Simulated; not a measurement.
Cl2H3NOSi···HF

The calculation's input:

```
crystal:
  periodic: [false, false, false]
  atoms:
    - { symbol: Si, position_ang: [0.415777, 0.358724, -0.38422] }
    - { symbol: F, position_ang: [-1.105728, 0.192154, 1.968618] }
    - { symbol: Cl, position_ang: [1.716193, 0.102442, -2.004007] }
    - { symbol: Cl, position_ang: [-1.272512, 1.412805, -1.016311] }
    - { symbol: O, position_ang: [0.115156, -1.201039, 0.12626] }
    - { symbol: H, position_ang: [-0.475792, -1.151908, 0.914433] }
    - { symbol: "N", position_ang: [1.215715, 1.394693, 0.850981] }
    - { symbol: H, position_ang: [2.242299, 1.312593, 0.799732] }
    - { symbol: H, position_ang: [0.981917, 2.387628, 0.692359] }
    - { symbol: H, position_ang: [-0.315224, 0.583807, 2.285854] }
basis:
  gaussian: { orbitals: cc-pVDZ }
hamiltonian:
  xc: pbe
relax:
  f_tol: 0.03
  max_steps: 50
output:
  orbitals: {}
```

Launched as:

```sh
dft run input.yaml --threads 4 --pin off --max-ram 5120MiB --backend cpu --events-out ev --progress --plain --runs-dir out
```

The fields are those of the run's last geometry, not of the input's.

All numbers below come from an electronic-structure code, RKS PBE/cc-pVDZ.

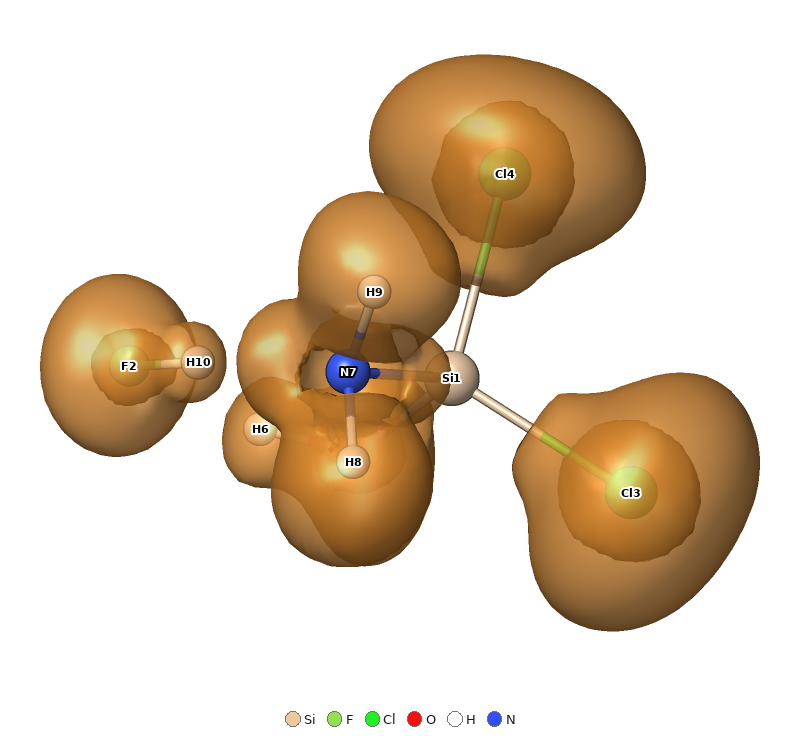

Figure 1. Isosurface of the electron localisation function at 0.75 (orange), seen from one side. Only the valence region is drawn (cores and ρ < 0.01 e/Å³ removed).

> Where are the electrons localised?

The ELF exceeds this value in two regions on Cl in which the atom's valence shell and bonds are merged, one joined region spread over several atoms (F, H), in which their bonds and any lone pairs are merged, one joined region spread over several atoms (H, N), in which their bonds and any lone pairs are merged and one joined region spread over several atoms (H, O), in which their bonds and any lone pairs are merged. Profiles from the grid: N7···H10 (1.64 Å): the ELF dips to about 0.30 between them (a closed-shell contact with the geometry of a hydrogen bond). Si–O (1.66 Å): the ELF peaks at about 0.85 between the atoms: a polar covalent bond.

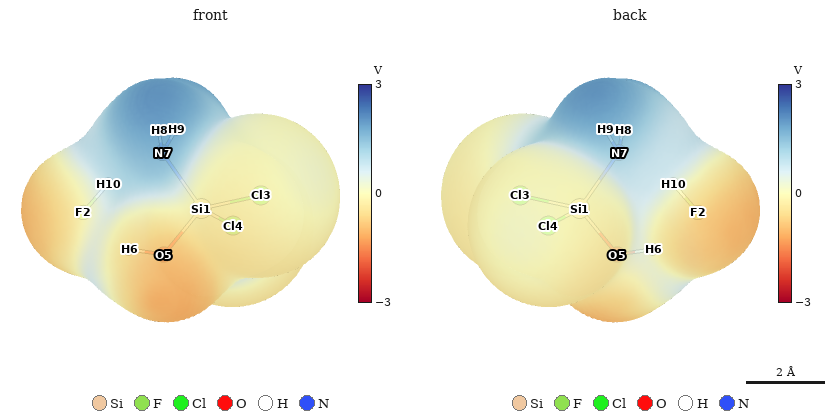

Figure 2. The electrostatic potential painted on the density surface at 0.001 e/bohr³, seen from the front and from behind; red is negative and blue positive.

> Where is the surface potential most negative and most positive?

The most negative region (about −1.1 V) lies over O5, the most positive (about +2.0 V) over H8 and H9. O5 is a likely acceptor of a hydrogen bond.

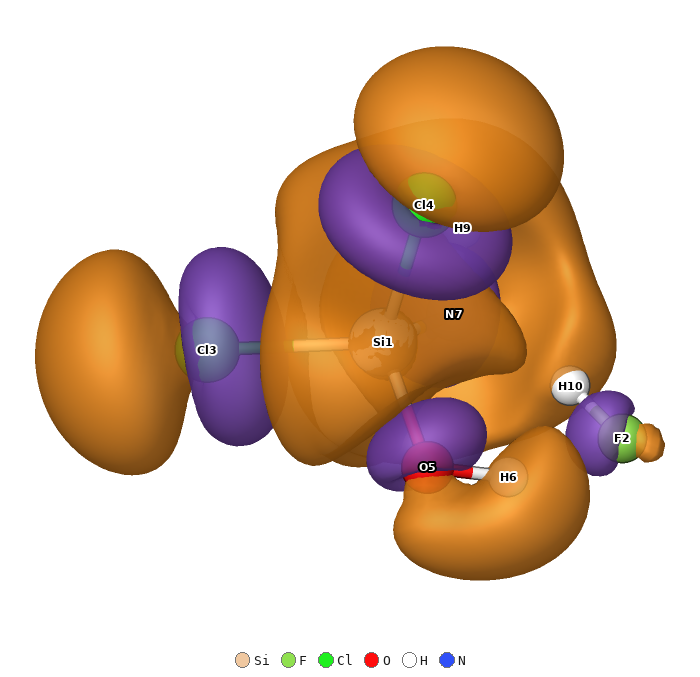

Figure 3. The LUMO at ±0.05 Å⁻³ᐟ² (orange and purple are the two phases), seen at an oblique angle.

> Where does this orbital lie, and at what energy?

Its weight (Hirshfeld) is mainly on Si1 (about 30 %), Cl3 (about 20 %), Cl4 (about 20 %), N7 (about 10 %) and O5 (about 5 %). Its energy is −0.97 eV.

Cost: the PBE/cc-pVDZ relaxation behind this (10 atoms in its input) took 20 s on 4 threads of Arm Neoverse V2, with a peak memory of 0.2 GiB. The host was shared, so the time is rough. The program was a development build.
